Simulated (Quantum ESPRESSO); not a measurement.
# Energy and gap at +3 % biaxial strain: 1T-SbSeI, 1 layer

How the rows were computed: Quantum ESPRESSO 7.5 driven by ASE, PBE, GBRV ultrasoft, ESM (bc1); atomic heights clamped; cell area 15.065 Å² at zero strain.

| strain (%) | energy (meV a cell) | gap on the mesh (eV) |
| --- | --- | --- |
| −3 | 60.14 | 1.351 |
| −1.5 | 14.31 | 1.329 |
| 0 | 0.00 | 1.304 |
| +1.5 | 13.73 | 1.275 |

**Question.** What are energy and gap at +3 %, and how stiff is the sheet?

**Worked estimate.** About zero, E'' = (14.31 + 13.73 − 2 × 0.00)/1.5² = 12.46 meV per %² and E' = (13.73 − 14.31)/3 = −0.19 meV per %. With E = A K ε², where K = (C11 + C22)/2 + C12 (C11 + C12 for a hexagonal sheet), K = 12.46 × 10/(2 × 15.065) × 16.02 = 66 N/m. The parabola gives E(+3 %) = 0.00 + 3 × (−0.19) + 4.5 × 12.46 = 55.5 meV. Continuing the last slope, the gap is 2 × 1.275 − 1.304 = 1.246 eV.

**The withheld run.** E = 52.4 meV and the gap 1.243 eV. The parabola misses by +3.1 meV, too high, since bonds soften under tension. The gap's line misses by +0.003 eV.

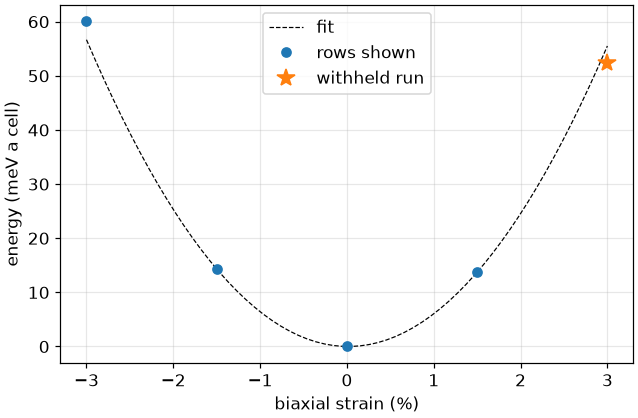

The rows shown, the fit and the withheld run.

Caveats: Clamped heights stiffen sheets with several planes. Semilocal gap, no spin-orbit coupling.

Cost of the run (Quantum ESPRESSO, whole script of 5 runs, PBE, SbSeI, k-mesh 12×12×1, cutoff 40 Ry): 3.6 min of wall time on 4 MPI ranks of Arm Neoverse V1, shared host.
